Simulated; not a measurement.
# λ, α²F and ρ(T) of Ag-Os-Os-Ag stack of (111) layers, part 2 of 4

How good a conductor is Ag-Os-Os-Ag stack of (111) layers when only phonons scatter, and how much computing does the answer need?

DFT PBE, scalar-relativistic, plane waves, PAW; PAW set soft_1.

So far: The structure; Rough relaxation.

### Step 3. Relaxation

Lattice constant and positions set the bands and the force constants, so the cell is relaxed first.

input.yaml

```yaml
crystal:
  lattice:
    - [2.7763268867, 0.0, 0.0]
    - [-1.3881634434, 2.4043696131, 0.0]
    - [0.0, 0.0, 37.0736010072]
  atoms:
    - { symbol: Ag, position: [0.0, 0.0, 0.1438046996] }
    - { symbol: Os, position: [0.3333333333, 0.6666666667, 0.2106978009] }
    - { symbol: Os, position: [0.6666666667, 0.3333333333, 0.2650261515] }
    - { symbol: Ag, position: [0.0, 0.0, 0.3319192528] }
  periodic: [true, true, false]
kpoints:
  mp_grid: { grid: [12, 12, 1] }
hamiltonian:
  xc: pbe
  pseudopotentials: { kind: paw, paw: { folder: soft_1 } }
scf:
  occupations: { method: gaussian, width: 0.1 }
output:
  forces: true
  stress: true
  eigenvalues: true
relax:
  adjacent_minimum: "off"
  f_tol: 0.005
  max_steps: 80
  cell: { stress_2d_tol: 0.02 }
```

On the command line:

```
$ dft run input.yaml --threads 4 --pin off --max-ram 12288MiB --backend cpu --events-out ev --progress --plain --runs-dir out
```

Numbers of over 12 decimals in the logs are rounded to 6 here.

The log of the run:

```text
[the first part of the log is left out]
  E_vpaw       = -1500.433190  (= ΣTr[D̂ρ^β])
  E_aug_tail   = 0.001688  (compensation charges beyond the density's cutoff)
  E_ewald      = 195916.326412
  E_smearing   = -0.014499  (= −TS)
  E_closure    = -0.000000  (closes the sum)
  Σ components = -37951.187149   (vs F -37951.187149, Δ=0.00e0)
--- Forces (eV/Å), atoms counted from 1 ---
  atom   1  Ag     0.00000000     0.00000000     0.00075064
  atom   2  Os     0.00000000    -0.00000000     0.00038800
[...]
-0.000000       0.000000      -0.000000
  P = ½ c Tr σ = -0.0164 N/m
--- Band table (eV; the first three rows and the last of 19) ---
[...]
--- Relaxed structure (4 steps of the walk, 3 accepted, 1 SCFs on fresh bases) ---
[...]
cell:  # Å, volume = 246.6533 Å³
    - [2.771697, 2.881940718707277e-11, 0]
    - [-1.385848, 2.400360, 0]
    - [0, 0, 37.0736010072]
  atoms:
    - { symbol: Ag, position: [0, 0, 0.143372] }
    - { symbol: Os, position: [0.333333, 0.666667, 0.210659] }
    - { symbol: Os, position: [0.666667, 0.333333, 0.265065] }
    - { symbol: Ag, position: [0, 0, 0.332352] }
```

Run time: 25 s. Hardware: 4 threads of Arm Neoverse V1, shared host; peak memory 0.7 GiB.

The steps of the relaxation:

```
step  energy less that of the first step (eV)  largest force component (eV/Å)  volume (Å³)
   1                                   0.0000                          0.0435       247.48
   2                                   0.0005                          0.0745       246.18
   3                                  -0.0012                          0.0057       246.55
   4                                  -0.0012                          0.0008       246.65
   5                                  -0.0011                          0.0008       246.65
```

The log counts 1 steps on a newly chosen plane-wave basis, not all of them marked here; energy and pressure can jump at such steps. Relaxation step 2 was tried and not accepted.

```
cell as run  before  after  change
      a (Å)   2.776  2.772  -0.2 %
      b (Å)   2.776  2.772  -0.2 %
```

The atoms that moved most (Å, along periodic axes as changes of fractional coordinates times the final cell, across vacuum about the mean position):

```
atom     dx     dy      dz  length
 Ag1  0.000  0.000  -0.016   0.016
 Ag4  0.000  0.000   0.016   0.016
```

The relaxed structure:

```xyz
4
Lattice="2.7717 0.0000 0.0000 -1.3858 2.4004 0.0000 0.0000 0.0000 37.0736" Properties=species:S:1:pos:R:3
Ag    0.0000    0.0000    5.3153
Os    0.0000    1.6002    7.8099
Os    1.3858    0.8001    9.8269
Ag    0.0000    0.0000   12.3215
```

The relaxation ends with a largest force component of 7.5e-4 eV/Å.

### Step 4. Tight relaxation

Residual forces and stress shift phonon frequencies, so the cell is relaxed again, with tight thresholds and the mesh and smearing of this input.

input.yaml, the sections that differ from step 3:

```yaml
crystal:
  lattice:
    - [2.771696802, 0.0, 0.0]
    - [-1.385848401, 2.4003598421, 0.0]
    - [0.0, 0.0, 37.0736010072]
  atoms:
    - { symbol: Ag, position: [0.0, 0.0, 0.1433715533] }
    - { symbol: Os, position: [0.3333333333, 0.6666666667, 0.2106589927] }
    - { symbol: Os, position: [0.6666666667, 0.3333333333, 0.2650649597] }
    - { symbol: Ag, position: [0.0, 0.0, 0.3323523991] }
  periodic: [true, true, false]
scf:
  occupations: { method: methfessel_paxton, width: 0.2 }
relax:
  adjacent_minimum: "off"
  f_tol: 0.001
  max_steps: 60
  cell: { stress_2d_tol: 0.002 }
# kpoints, hamiltonian, output: as in step 3
```

The log of the run:

```text
[the first part of the log is left out]
  E_vpaw       = -1500.439330  (= ΣTr[D̂ρ^β])
  E_aug_tail   = 0.001688  (compensation charges beyond the density's cutoff)
  E_ewald      = 195934.703297
  E_smearing   = 0.000485  (= −TS)
  E_closure    = 0.000000  (closes the sum)
  Σ components = -37951.178333   (vs F -37951.178333, Δ=0.00e0)
--- Forces (eV/Å), atoms counted from 1 ---
  atom   1  Ag     0.00000000     0.00000000    -0.00008383
  atom   2  Os     0.00000000     0.00000000     0.00028475
[...]
0.000000      -0.000000      -0.000000
  P = ½ c Tr σ = -0.0004 N/m
--- Band table (eV; the first three rows and the last of 19) ---
[...]
--- Relaxed structure (3 steps of the walk, 2 accepted, 1 SCFs on fresh bases) ---
[...]
cell:  # Å, volume = 246.6399 Å³
    - [2.771622, 0.0, 0]
    - [-1.385811, 2.400295, 0]
    - [0, 0, 37.0736010072]
  atoms:
    - { symbol: Ag, position: [0, 0, 0.143378] }
    - { symbol: Os, position: [0.333333, 0.666667, 0.210662] }
    - { symbol: Os, position: [0.666667, 0.333333, 0.265062] }
    - { symbol: Ag, position: [0, 0, 0.332346] }
```

The job ended after 23 s (4 threads; peak memory 0.69 GiB; 83 s of CPU time).

Little changed from the start: no atom moved by 0.005 Å and no cell edge by 0.1 %.

### Step 5. Phonons: q 2×2×1, k 6×6×1

Couplings are defined for a stable lattice alone, so phonons come first.

input.yaml

```yaml
crystal:
  lattice:
    - [2.7716215145, 0.0, 0.0]
    - [-1.3858107572, 2.4002946412, 0.0]
    - [0.0, 0.0, 37.0736010072]
  atoms:
    - { symbol: Ag, position: [0.0, 0.0, 0.1433783568] }
    - { symbol: Os, position: [0.3333333333, 0.6666666667, 0.2106618136] }
    - { symbol: Os, position: [0.6666666667, 0.3333333333, 0.2650621388] }
    - { symbol: Ag, position: [0.0, 0.0, 0.3323455956] }
  periodic: [true, true, false]
kpoints:
  mp_grid: { grid: [6, 6, 1] }
hamiltonian:
  xc: pbe
  pseudopotentials: { kind: paw, paw: { folder: soft_1 } }
scf:
  occupations: { method: methfessel_paxton, width: 0.2 }
output:
  eigenvalues: true
phonons:
  method: dfpt
  qmesh: [2, 2, 1]
  temperatures: { t_max: 1000, t_step: 50 }
  qpath:
    path:
      - [0.0, 0.0, 0.0]
      - [0.5, 0.0, 0.0]
      - [0.33333333, 0.33333333, 0.0]
      - [0.0, 0.0, 0.0]
    npoints: 10
```

The log of the run:

```text
Warning: crystal.symmetry: narrowed to the stabiliser of the run's FFT grids — unitary ops 12 → 6. A phonons.method: dfpt run fills in the rows of the dynamical matrix that it does not solve by its symmetry operations, which is exact only for operations that map its FFT grids onto themselves: filled in by any other, the frequencies could depend on the order in which like atoms are typed, or, by more than the grids' own error, on where the crystal sits among the grids' points. Excluded: 6 operations. The run can therefore solve more perturbations, solve them on more k-points, or both, and cost more. [rest of the remark cut]
[...]
Crystal: 4 atoms, lattice volume = 246.640 Å³
Basis set: ecut = 420 eV, 4851 PW (Γ), exchange–correlation on 40×40×500 points (8 copies of the dense FFT grid, shifted against one another)
Bands: 42, of which v1, the nominal top of the filled ones, is band 35 counted from 1 (34 counted from 0)
Symmetry: 12 space group operations
k-points: 7 of 36 (irreducible under 6 space group operations, time reversal used)
[...]
SCF iter   1: F=—  HF=-37953.428691 eV  |F-HF|=—  |Δ(HF+E_count)|=         —  Δρ=4.56e-2  dr2=2.90e1  ethr=3.10e-3  ⟨swp⟩=15.1  Hψ=2171  notcnv=0
[...]
SCF iter  15: F=-37951.015422 eV  HF=-37951.015422 eV  |F-HF|=2.91e-11  |Δ(HF+E_count)|=  3.64e-10  S|Δr|=    0.00e0  Δρ=2.42e-8  dr2=1.29e-12  ethr=1.00e-12  ⟨swp⟩=21.4  Hψ=2782  notcnv=0
SCF 1 converged in 15 iterations: F = -37951.015422 eV  dr2 = 1.29e-12
[...]
phonons: the bands overlap, so this run is a metal and interpolates without the dipole-dipole term. If the crystal is really an insulator or semiconductor, its LO-TO splitting is missing
NSCF: frozen V_eff on 7 k-points
WARN: eigensolver did not converge (k=0): 1 band(s) unlocked after 2 eigensolves, warm-restarted (20 sweeps on the last) at ethr=2.39e-12 eV (storage-precision floor; scheduled 1.00e-12 eV) (lowest unlocked band 41, counted from 0; max residual 1.00e-4 eV among the unlocked bands, 1.00e-4 eV over every band; other slots of this pass that fall short are told together in one closing line; warning suppressed until the next SCF loop or pass starts)
WARN: eigensolver did not converge in 4 slots of this pass, the one above among them; of largest residual over every band (k=0): 1 band(s) unlocked (lowest unlocked band 41, counted from 0; max residual 1.00e-4 eV among the unlocked bands, 1.00e-4 eV over every band); of lowest unlocked band (k=0): band 41
[...]
DFPT response loops at q = (0, 0, 0) (fractional): preconditioner auto → none (partly filled bands, converged f_vac=0.709); β = 0.50; Broyden in place of MSR1
[...]
SCF converged after 15 iterations
Stability not checked: this state was not tested for a lower state beside it, because cold or Methfessel-Paxton smearing, or corrected tetrahedra, fill the levels in a way that the test cannot read (fill_not_monotonic; see scf.lower_state_search)
Free energy (F): -37951.015422 eV
[...]
Internal energy: -37951.002727 eV  (E = F + TS)
E sigma→0 (E₀):  -37951.012248 eV
Entropy (-TS):   -0.012695 eV (-3.174 meV/atom)
Fermi energy:    -4.721669 eV
[...]
--- Band table (eV; the first three rows and the last of 7) ---
  k-point 0: bands = [... 31 lower, -7.6224, -7.3753, -7.3753, -6.8893, -5.7948, -4.9200, -4.9200, -4.6651, ... 3 higher]
  k-point 1: bands = [... 31 lower, -7.6481, -7.1129, -7.0490, -6.6915, -5.8548, -4.9455, -4.8401, -4.0092, ... 3 higher]
  k-point 2: bands = [... 31 lower, -7.2032, -7.0307, -6.0319, -5.3485, -4.6384, -3.5900, -3.4966, -2.9320, ... 3 higher]
  k-point 6: bands = [... 31 lower, -7.1690, -6.7398, -4.5180, -3.7821, -3.7821, 0.0710, 0.0710, 0.8771, ... 3 higher]
--- Phonons (Γ-DFPT): 8 representative perturbations + reference (Σ response iterations 41) ---
  ASR residual: 1.455e-4 → 0.000e0 eV/Å²; symmetrization residual: 7.223e-5 eV/Å²
  The last average, over the group as it would stand without the narrowing to the FFT grids, took up to 3.529e-5 eV/Å² of the zone centre's force constants
  ASR residual per site (eV/Å²): 1.38e-4 9.64e-5 6.08e-5 1.46e-4
  Γ frequencies (cm⁻¹): 0.00 0.00 0.00 35.55 35.55 45.61 45.61 90.94 113.24 113.51 113.51 203.97
--- Phonons (arbitrary-q DFPT): 2 irreducible q on the 2×2×1 mesh ---
  q = [0.0000, 0.0000, 0.0000] (star 1, of the zone-centre solve; hermiticity 8.98e-6, symmetrization 2.71e-11, taken by the last average 2.19e-6): 0.00 0.00 0.00 35.55 35.55 45.61 45.61 90.94 113.24 113.51 113.51 203.97
  q = [0.0000, -0.5000, 0.0000] (star 3, 12 solved perturbations on 13 of 36 k-point pairs; hermiticity 6.38e-6, symmetrization 6.37e-6, taken by the last average 2.18e-6): -79.00 -51.49 36.73 64.33 73.82 77.08 113.96 115.46 156.55 159.69 203.29 203.70
  sum rule: each row above includes the acoustic sum rule's correction from the zone centre's row sums; it moved no ω² by more than (0.61 cm⁻¹)²
  mesh force constants: q→R imaginary residual 9.15e-18; ASR residual 1.455e-4 → 0.000e0 eV/Å²; symmetrization residual 3.997e-15 eV/Å²
  interpolated dispersion: 31 rows × 12 modes
  density of states and harmonic sums: on the 26×26×1 q-mesh, interpolated from the force constants of a 2×2×1 supercell (no non-analytic term)
  largest difference from the sums on the solved wave vectors: F 1.06e-1 eV, S 1.43e-4 and C_V 3.69e-5 eV/K
  zero-point energy: 0.070197 eV/cell   skipped modes (ω ≤ 0): 126, of them read as no rigid motion or as one in doubt: 123 (1.820e0 modes/cell left out, lowest -79.00 cm⁻¹)   left out of the sums: 1.52e-1 of the cell's modes: C_V's classical limit lies that fraction below 3 k_B per atom; for a crystal, a wire or a layer, F and S can be off by more, and a phonons.interpolated_qmesh denser along its periods is the remedy for the sampling
```

Wall time 2.4 min (4 threads); peak memory 1.1 GiB; 8.1 min of CPU time.

The column dr2 measures how far the density is from self-consistency, as an energy; F and HF (Harris–Foulkes) agree once it is small.

Numbers from this step:

```
share of imaginary modes                                : 0.1542
highest frequency on the path or at a solved wavevector : 204 cm⁻¹
```

Solved on the 2×2×1 mesh alone; all other wavevectors are interpolated. Phonon branches along the path, in cm⁻¹:

```
point  branch 1  branch 2  branch 3  branch 4  branch 9  branch 10  branch 11  branch 12
    Γ         0         0         0        36       113        114        114        204
    M       -79       -52        37        64       157        160        203        204
    K       -53       -53       -31        22       174        174        177        177
    Γ         0         0         0        36       113        114        114        204
```

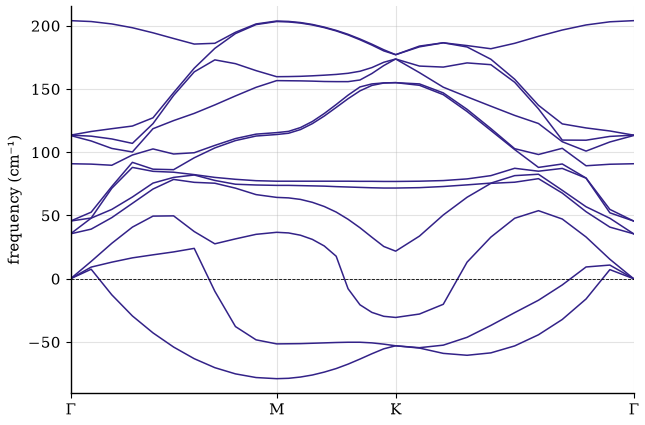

Phonon branches along the path.

Lowest modes at the softest wavevector of the mesh. Modes at q = (0.500, 0.000, 0.000), with each element's share of the kinetic energy (negative means imaginary):

| mode | frequency (cm⁻¹) | Ag % | Os % |
| --- | --- | --- | --- |
| 1 | -79.0 | 4 | 96 |
| 2 | -51.5 | 1 | 99 |
| 3 | 36.7 | 4 | 96 |
| 4 | 64.3 | 5 | 95 |
| 5 | 73.8 | 99 | 1 |
| 6 | 77.1 | 93 | 7 |

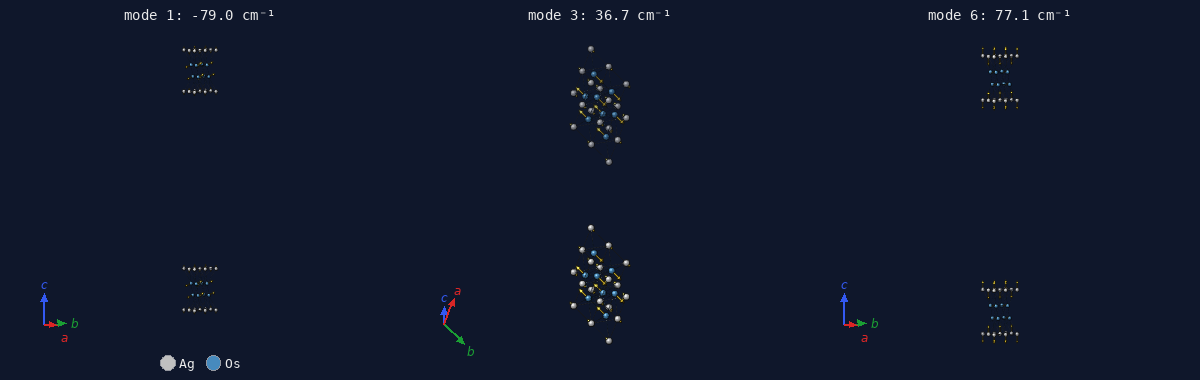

Displacement patterns of modes 1, 3 and 6 at q = (0.500, 0.000, 0.000); arrows are exaggerated. 2×2×2 cells are drawn. Some periodic images of atoms are drawn too.

Among the solved wavevectors the lowest mode, translations apart, is -79 cm⁻¹, imaginary.

### Step 6. Lattice stability: q 3×3×1, k 9×9×1

An imaginary mode on so few k-points may come from the sampling, so the phonons are repeated with another q and k mesh.

input.yaml: that of step 5 with these lines changed.

```diff
@@ -12,3 +12,3 @@
 kpoints:
-  mp_grid: { grid: [6, 6, 1] }
+  mp_grid: { grid: [9, 9, 1] }
 hamiltonian:
@@ -22,3 +22,3 @@
   method: dfpt
-  qmesh: [2, 2, 1]
+  qmesh: [3, 3, 1]
   temperatures: { t_max: 1000, t_step: 50 }
```

The log of the run:

```text
[...]
Crystal: 4 atoms, lattice volume = 246.640 Å³
Basis set: ecut = 420 eV, 4851 PW (Γ), exchange–correlation on 40×40×500 points (8 copies of the dense FFT grid, shifted against one another)
Bands: 42, of which v1, the nominal top of the filled ones, is band 35 counted from 1 (34 counted from 0)
Symmetry: 12 space group operations
k-points: 12 of 81 (irreducible under 6 space group operations, time reversal used)
[...]
SCF iter   1: F=—  HF=-37953.444814 eV  |F-HF|=—  |Δ(HF+E_count)|=         —  Δρ=4.41e-2  dr2=2.86e1  ethr=3.10e-3  ⟨swp⟩=16.1  Hψ=3917  notcnv=0
[...]
SCF iter  14: F=-37951.144759 eV  HF=-37951.144759 eV  |F-HF|=5.09e-11  |Δ(HF+E_count)|=  2.33e-10  S|Δr|=    0.00e0  Δρ=4.95e-8  dr2=4.20e-12  ethr=1.00e-12  ⟨swp⟩=21.5  Hψ=5053  notcnv=0
SCF 1 converged in 14 iterations: F = -37951.144759 eV  dr2 = 4.20e-12
[...]
SCF converged after 14 iterations
[...]
Free energy (F): -37951.144759 eV
[...]
Internal energy: -37951.143687 eV  (E = F + TS)
E sigma→0 (E₀):  -37951.144491 eV
Entropy (-TS):   -0.001071 eV (-0.268 meV/atom)
Fermi energy:    -4.625034 eV
[...]
--- Band table (eV; the first three rows and the last of 12) ---
  k-point 0: bands = [... 31 lower, -7.4754, -7.2169, -7.2169, -6.7402, -5.5828, -4.7992, -4.7992, -4.4632, ... 3 higher]
  k-point 1: bands = [... 31 lower, -7.4006, -7.2122, -6.9558, -6.8065, -5.4910, -4.8661, -4.8645, -4.3703, ... 3 higher]
  k-point 2: bands = [... 31 lower, -7.5033, -6.8462, -6.7529, -5.9718, -5.8748, -4.5820, -4.2718, -3.1248, ... 3 higher]
  k-point 11: bands = [... 31 lower, -6.9888, -6.5478, -4.3795, -3.6299, -3.6299, 0.3137, 0.3137, 1.1499, ... 3 higher]
[...]
ASR residual: 5.282e-5 → 0.000e0 eV/Å²; symmetrization residual: 2.484e-5 eV/Å²
[...]
ASR residual per site (eV/Å²): 4.60e-5 8.79e-6 3.28e-5 5.28e-5
[...]
--- Phonons (arbitrary-q DFPT): 3 irreducible q on the 3×3×1 mesh ---
[...]
q = [0.3333, 0.3333, 0.0000] (star 2, 8 solved perturbations in 256 linear systems a pass and spin channel, the states on 45 of 81 k-point pairs; hermiticity 2.97e-6, symmetrization 4.76e-7, taken by the last average 1.10e-6): 73.69 81.35 88.64 126.28 126.28 138.43 169.70 169.70 171.64 171.64 176.15 176.15
[...]
interpolated dispersion: 31 rows × 12 modes
[...]
zero-point energy: 0.093809 eV/cell   skipped modes (ω ≤ 0): 3   left out of the sums: 3.43e-4 of the cell's modes: C_V's classical limit lies that fraction below 3 k_B per atom; for a crystal, a wire or a layer, F and S can be off by more, and a phonons.interpolated_qmesh denser along its periods is the remedy for the sampling
```

The job ended after 7.3 min (4 threads; peak memory 1.5 GiB).

Numbers from this step:

- zero-point energy: 0.09381 eV/cell
- share of imaginary modes: 0
- highest frequency on the path or at a solved wavevector: 222.7 cm⁻¹

Solved on the 3×3×1 mesh alone; all other wavevectors are interpolated. The phonon branches at the labelled points (cm⁻¹):

| point | branch 1 | branch 2 | branch 3 | branch 4 | branch 9 | branch 10 | branch 11 | branch 12 |
| --- | --- | --- | --- | --- | --- | --- | --- | --- |
| Γ | 0 | 0 | 0 | 35 | 121 | 126 | 126 | 222 |
| M | 73 | 80 | 98 | 107 | 192 | 194 | 207 | 207 |
| K | 74 | 81 | 89 | 126 | 172 | 172 | 176 | 176 |
| Γ | 0 | 0 | 0 | 35 | 121 | 126 | 126 | 222 |

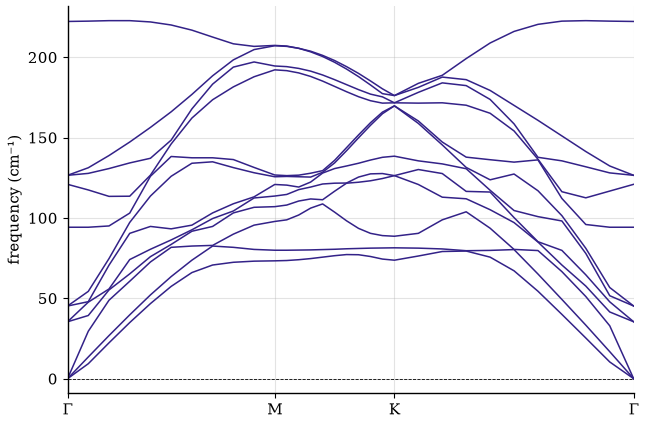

Phonon branches along the path.

Among the solved wavevectors the lowest mode, translations apart, is 35.4 cm⁻¹, so these are real on this k mesh. This mesh lacks the wavevector at which the coarser one was unstable.

(Part 2 of 4 ends here.)

[Logs are printed without paths, hosts, clocks, repeated set-up lines and the standing remarks that a program may print on its own settings, such as how far it seeks lower states.]

[Hosts, paths, dates, database ids (printed as entryN), source tags and the programs' standing remarks are cut or masked in the printed files.]
